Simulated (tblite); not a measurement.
Run report: C$_{5}$H$_{9}$F$_{3}$N$_{2}$, frequency calculation

- system: C$_{5}$H$_{9}$F$_{3}$N$_{2}$
- method: GFN2-xTB harmonic vibrations, gas phase (tblite 0.8.0)

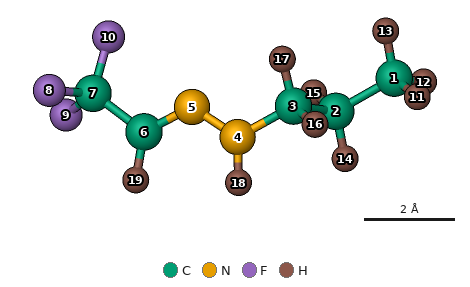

*The input geometry (ball-and-stick view, seen at a tilt; atoms are numbered from 1 in the order of the input).*

Bond lengths as drawn: C–C 1.49 to 1.53 Å, C–F 1.34 to 1.35 Å, C–H 1.09 Å, C–N 1.27 to 1.44 Å, H–N 1.02 Å and N–N 1.30 Å.

### Input file
```
{"job": {"kind": "ir", "xc": "GFN2-xTB", "basis": "xTB"}, "charge": 0, "multiplicity": 1}
C     -3.146114     0.698015    -0.314932
C     -1.908889     0.101273     0.342015
C     -0.894896    -0.363509    -0.708073
N      0.289690    -0.933879    -0.119470
N      1.324956    -0.169642     0.066257
C      2.333700    -0.525102     0.756331
C      3.503383     0.390871     0.841814
F      4.529415    -0.004117     0.053835
F      4.009688     0.429687     2.090958
F      3.227670     1.650756     0.496826
H     -3.639435    -0.039643    -0.943965
H     -3.851803     1.033735     0.440450
H     -2.874527     1.549790    -0.933420
H     -2.197856    -0.747408     0.967047
H     -1.433799     0.846446     0.982570
H     -1.353255    -1.109901    -1.363391
H     -0.567285     0.486082    -1.309004
H      0.197251    -1.810834     0.393545
H      2.442303    -1.473368     1.283473
```

The first line tells a small driver script what to run in tblite; the rest is the geometry in Å.

Run as:
```bash
OMP_NUM_THREADS=1 python <driver script> task.json out
```

### The program's output
```
mode    cm-1     km/mol
  1      12.9      1.25
  2      32.2      0.87
  3      66.6      0.26
  4     100.6      5.92
  5     124.4      0.44
  6     203.4     22.59
  7     231.1      1.56
  8     270.2      2.76
  9     291.2      1.01
 10     319.9      2.02
 11     383.8      6.09
 12     421.6      6.48
 13     474.7     19.82
 14     515.7      2.46
 15     544.9     15.91
 16     614.0    100.90
 17     629.5     24.60
 18     788.9     11.33
 19     823.2      2.62
 20     859.6     34.20
 21     899.5      3.06
 22     931.0      6.26
 23    1007.1    365.07
 24    1034.5    191.52
 25    1067.0    158.75
 26    1092.9      1.34
 27    1114.3      2.28
 28    1150.4     64.34
 29    1194.2    236.86
 30    1224.2     22.34
 31    1261.8     23.48
 32    1280.2     15.48
 33    1280.7     44.59
 34    1311.7     21.92
 35    1352.5      0.76
 36    1415.8      0.06
 37    1423.2     32.77
 38    1444.0      2.37
 39    1490.9      0.11
 40    1499.9      4.14
 41    1501.9      3.39
 42    1692.2    262.83
 43    2949.5     52.18
 44    2951.8     26.52
 45    2970.2     35.60
 46    2994.0     24.69
 47    3004.2     16.56
 48    3036.4     47.48
 49    3044.2     39.14
 50    3048.2     25.59
 51    3239.2     18.14
```

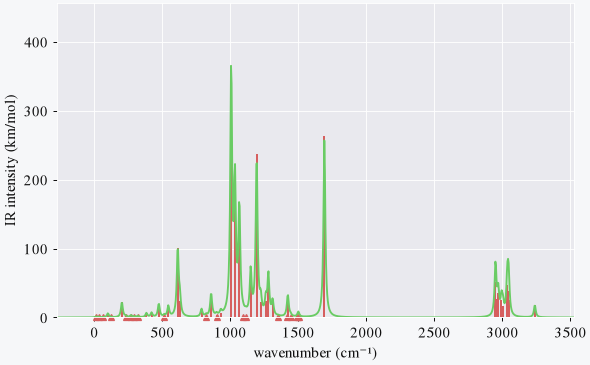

*Harmonic infrared spectrum, unscaled: sticks (degenerate modes added up, dark ones marked on the axis) with a Lorentzian envelope of 16 cm⁻¹ full width, scaled to the tallest stick.*

51 modes from 13 to 3239 cm⁻¹, none imaginary. The strongest line is at 1007 cm⁻¹ (365 km/mol).

### Key numbers

```json
{"quantity": "outcome", "value": "converged"}
{"quantity": "total energy", "value": "−960.9545 eV"}
{"quantity": "zero-point energy", "value": "89.5140 kcal/mol"}
{"quantity": "hardware", "value": "1 CPU thread, shared host"}
{"quantity": "peak memory", "value": "0.18 GiB"}
```

Timing: the GFN2-xTB harmonic vibrations run behind this (19 atoms in its input) needed 0.45 s on one thread of AMD EPYC 9R45. The machine was shared, so the time is rough.
